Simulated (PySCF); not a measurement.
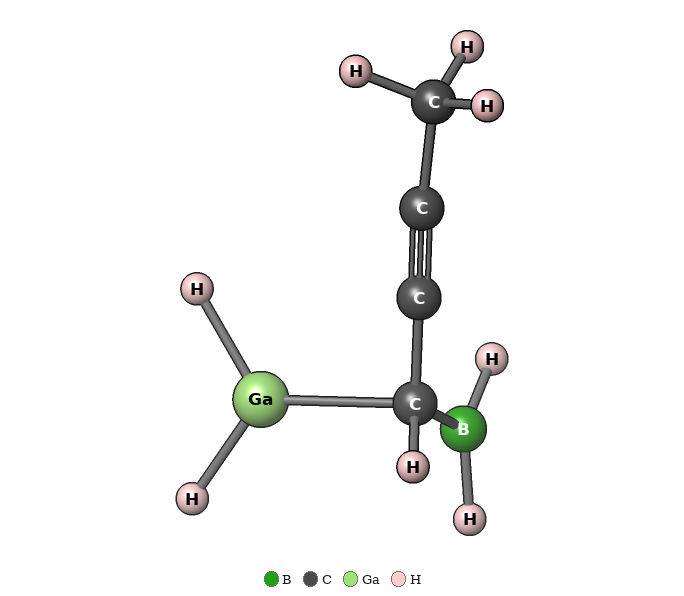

The computed structure is the end point of a GFN2-xTB optimisation. No frequency run is at hand to confirm it as a minimum. Properties computed with B3LYP/def2-SVPD, gas phase (PySCF 2.14.0). Excitations: vertical, linear response.

Predict the main results.

The species is C4H8BGa (`B[C@H]([GaH2])C#CC`).
- dipole moment: 1.36 D
- HOMO energy (Kohn–Sham orbital): −6.50 eV
- LUMO energy (Kohn–Sham orbital): −2.72 eV
- HOMO–LUMO gap: 3.78 eV
- mean static polarisability: 99.5 bohr³
- lowest vertical singlet excitation: 3.01 eV
- its oscillator strength: 0.028
- brightest of the 8 lowest singlets: 5.48 eV
- its oscillator strength: 0.15

The geometry is semi-empirical. Around B, Ga such bond lengths and angles can be off by a tenth of an ångström or more and by several degrees, and values that hang on the shape move with them.

Run time: the TDDFT B3LYP/def2-SVPD run behind this (14 atoms in its input) needed 51 s of wall time on one thread of Arm Neoverse N1, with a peak memory of 0.77 GiB. The host was shared with other jobs, which can slow a run.
